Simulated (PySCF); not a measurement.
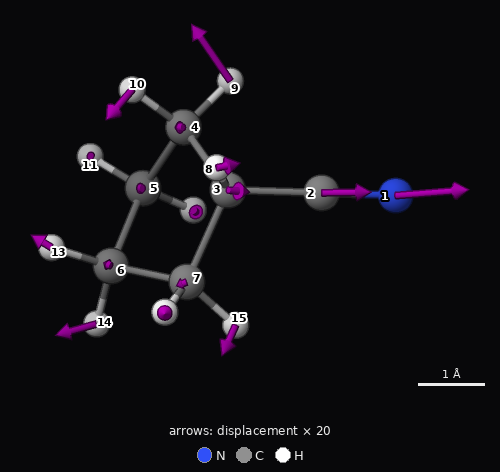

A relaxation of C$_{6}$H$_{9}$N. The starting structure is drawn; purple arrows show the displacements, magnified 20 times. The two geometries are superimposed by the best rigid fit.

Style: ball-and-stick. Shown at a tilt.

The start comes from GFN2-xTB.

Level of theory: PBE0-D3(BJ)/def2-SVP geometry optimisation, gas phase in PySCF. 

Describe the change and its energy.

Answer. The energy falls by 1.14 kcal/mol in 3 geometry steps. Largest force component: 1.4 eV/Å at the start, 0.0064 eV/Å at the end. The atom that moves furthest after the best rigid fit is the N atom (0.062 Å). By element the largest moves are N 0.062 Å, H 0.054 Å, C 0.039 Å. Among the contacts that change: C–C 1.441 → 1.459 Å, C–N 1.144 → 1.158 Å, C–C 1.549 → 1.559 Å, C–H 1.090 → 1.099 Å.

Run time: the PBE0-D3(BJ)/def2-SVP geometry optimisation behind this (16 atoms in its input) took 52 s of wall time on one thread (processor not recorded).
